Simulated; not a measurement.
**C3H5In: density, localisation and related maps**

```xyz
9

C     0.1751    0.9525   -0.8487
C     0.2560   -0.4336   -0.4345
C     0.3500   -1.6040   -0.1501
In   -0.7543   -1.0232    2.3905
H     0.5578    1.0590   -1.8678
H    -0.8569    1.3038   -0.8191
H     0.7594    1.5883   -0.1825
H     0.4824   -2.6523   -0.0173
H    -0.8810    0.7633    1.9124
```

Geometry: PBE0-D4/def2-TZVP; core potentials replace the inner electrons of In.

Theory: RKS PBE0-D4/def2-TZVPP.

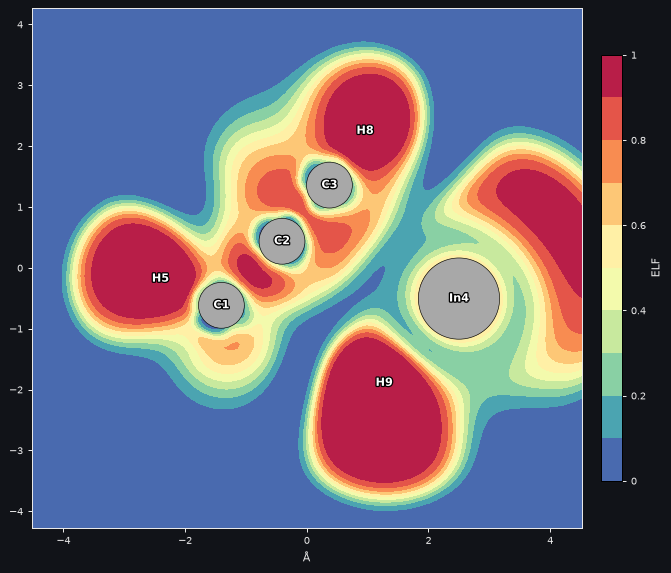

Figure 1. Electron localisation function on the plane of atoms C2, C1 and H5. Grey discs cover the atomic cores.

Q: Interpret the plot.

A:
- The section cuts through C, In and H sites.
- C–C (1.21 Å): the ELF peaks at about 0.85 between the atoms (a multiple bond).
- C–H (1.06 Å): the ELF climbs to about 1 towards the hydrogen, as it does in any bond to H; an ordinary covalent bond to hydrogen.
- In–H (1.85 Å): the ELF climbs to about 1 towards the hydrogen.

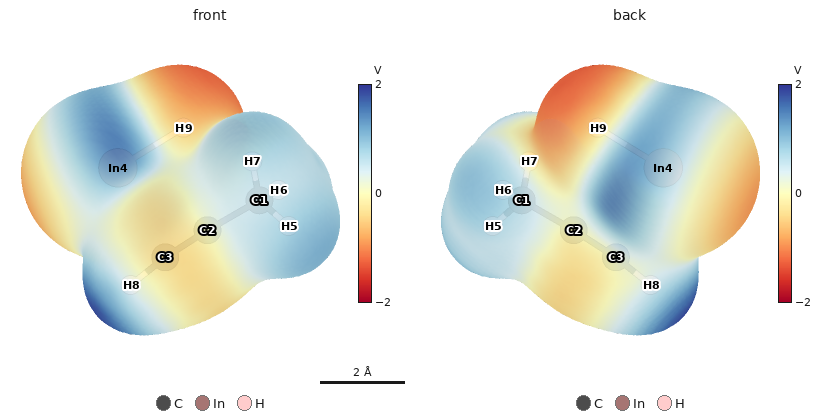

Figure 2. The molecular electrostatic potential painted on the density surface at 0.002 e/bohr³, seen from the front and from behind; the colour scale runs from red (negative) to blue (positive).

Q: Where is the surface potential most negative and most positive?

A: The most negative region (about −1.2 V) lies over H9, the most positive (about +1.8 V) over H8.

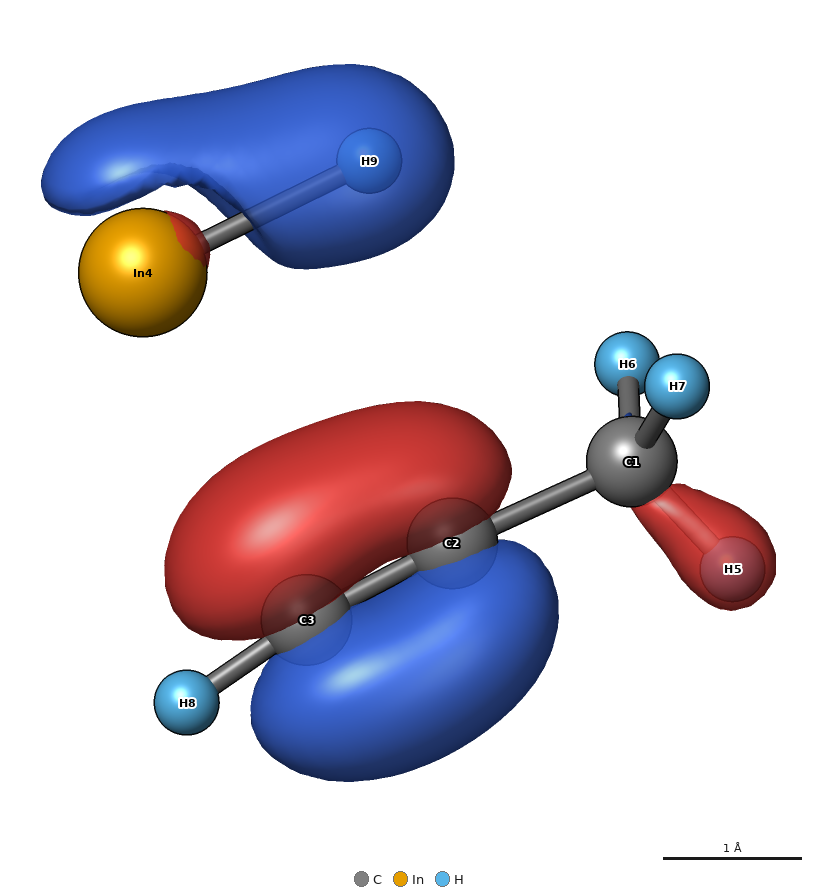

Figure 3. The HOMO−1 at ±0.15 Å⁻³ᐟ² (blue and red are the two phases), seen at a tilt.

Q: Describe this orbital and give its energy.

A: Its weight (Hirshfeld) is mainly on C3 (about 30 %), C2 (about 25 %), In4 (about 25 %) and H9 (about 10 %). Its energy is −8.08 eV.

Timing: the PBE0-D4/def2-TZVPP single point behind this (9 atoms in its input) needed 3.1 s on 2 threads of Arm Neoverse V2. Command: `dft run in.yaml --threads 2 --pin off --events-out ev --progress --plain --max-ram 4352MiB`. The host was shared with other jobs. The program was a development build.
